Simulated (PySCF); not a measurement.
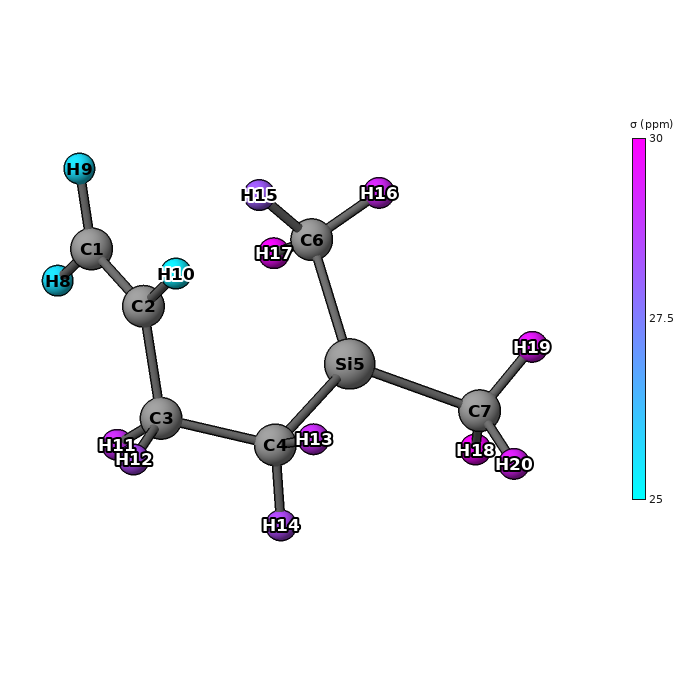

Atoms are coloured by their isotropic NMR shieldings (H only, the others grey). The species has charge +1 and is a spin singlet. Geometry: an image of a reaction path computed with GFN2-xTB, not a minimum. Level of theory: GIAO PBE0/pcSseg-1 NMR shielding, non-relativistic, gas phase (PySCF 2.14.0).

List the isotropic NMR shieldings of the H atoms.

| atom | σ (ppm) |
| --- | --- |
| H8 | 25.59 |
| H9 | 25.60 |
| H10 | 25.34 |
| H11 | 29.05 |
| H12 | 28.52 |
| H13 | 29.05 |
| H14 | 28.52 |
| H15 | 28.16 |
| H16 | 29.21 |
| H17 | 29.82 |
| H18 | 29.87 |
| H19 | 29.53 |
| H20 | 29.39 |

Time and hardware: the PBE0/pcSseg-1 NMR shielding run behind this (20 atoms in its input) took 26 s of wall time on one thread of Intel Xeon Platinum 8488C, with a peak memory of 0.88 GiB. The host was shared, so the time is rough.
